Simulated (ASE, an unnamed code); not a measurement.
## Be(0001)/Al(111) interface (148 atoms): a reference run and its variants

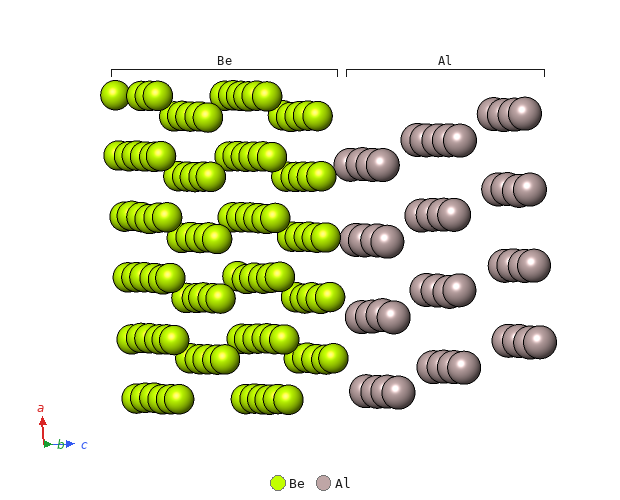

The cell (beryllium green, aluminium light grey). Some periodic images of atoms are drawn too.

The cell holds 148 atoms: 100 Be and 48 Al. Cell: a = 11.443 Å, b = 11.443 Å, c = 24.142 Å, α = 90.0°, β = 90.0°, γ = 120.0°. It derives from Be and Al. Hcp Be(0001), 2 repeat layers, 25 surface cells, strained +0.11 and +0.11 %; fcc Al(111), 3 layers, 16 cells, -0.11 and -0.11 %; outer planes 2.09 Å apart, 12 Å of vacuum above; not relaxed, displaced by a Gaussian of 0.02 Å. Regions: Be, 100 atoms (100 Be); Al, 48 atoms (48 Al). Vacuum lies along c.

Geometry: as built.

Reference run: Kohn-Sham DFT, PBE, PAW (set soft_2), plane waves (unnamed code), cutoff 420 eV, k-mesh 2×2×1, methfessel-paxton smearing of 0.15 eV.

* r.m.s. force component: 0.3798 eV/Å
* spacing of highest filled and lowest empty level: 0.0726 eV
* SCF cycles: 10
* time: 2.1 min on 4 threads of Intel Xeon Platinum 8488C (Sapphire Rapids), shared host

Q: Estimate how much each variant changes the results, and its time and memory.
- k-mesh 3×3×1
- dispersion D3(BJ)+ATM
- accuracy high
- cutoff 300 eV
- cutoff 250 eV
- isolated slab (cell lengthened by the program)

Each row is set against the plane-wave reference (Kohn-Sham DFT, PBE, PAW (set soft_2), plane waves; r.m.s. force component 0.380 eV/Å). Energies are set beside the reference only for runs with its functional, potentials and electron count. Times are for 4 threads of Intel Xeon Platinum 8488C (Sapphire Rapids), shared host. The reference's time includes ELF and grids, which some other runs skip.

| run | Δ force, r.m.s. (meV/Å) | share of r.m.s. force (%) | Δ energy (meV/atom) | cycles | time | host memory (GiB) |
| --- | --- | --- | --- | --- | --- | --- |
| reference | - | - | - | 10 | 2.1 min | 6.6 |
| k-mesh 3×3×1 | 59.9 | 15.8 | -5.29 | 9 | 4.1 min | 6.2 |
| dispersion D3(BJ)+ATM | 35.1 | 9.23 | - | 10 | 1.9 min | 6.6 |
| accuracy high | 0.003 | 8.0e-4 | 0 | 10 | 2.2 min | 6.8 |
| cutoff 300 eV | 5.01 | 1.32 | 12.4 | 10 | 67 s | 6.6 |
| cutoff 250 eV | 19.9 | 5.24 | 50.1 | 11 | 58 s | 5.3 |
| isolated slab (cell lengthened by the program) | 1.19 | 0.314 | 0.367 | 12 | 7.3 min | 7.4 |

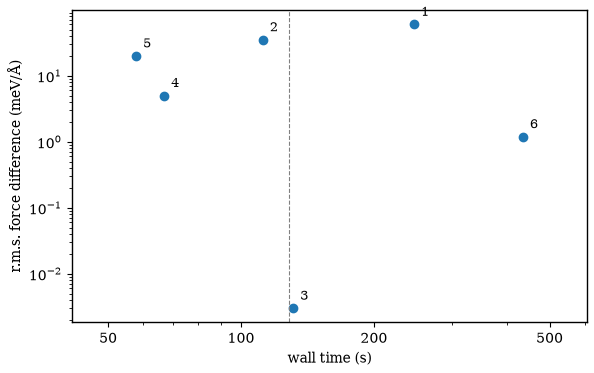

Force difference from the reference against wall time; the dashed line marks the reference's time. Points: 1 k-mesh 3×3×1; 2 dispersion D3(BJ)+ATM; 3 accuracy high; 4 cutoff 300 eV; 5 cutoff 250 eV; 6 isolated slab (cell lengthened by the program).

The change to dispersion D3(BJ)+ATM moves the forces by 35 meV/Å r.m.s. (9.2 %). Among numerical settings the force difference runs from 0.003 meV/Å (accuracy high) to 60 meV/Å (k-mesh 3×3×1). The tighter setting k-mesh 3×3×1 moves forces by 16 %, so the reference isn't converged in that respect. The slab bears a dipole and has periodic images along its normal, so a spurious field crosses the vacuum.

[Hosts, paths, dates, database ids (printed as entryN), source tags and the programs' standing remarks are cut or masked in the printed files.]
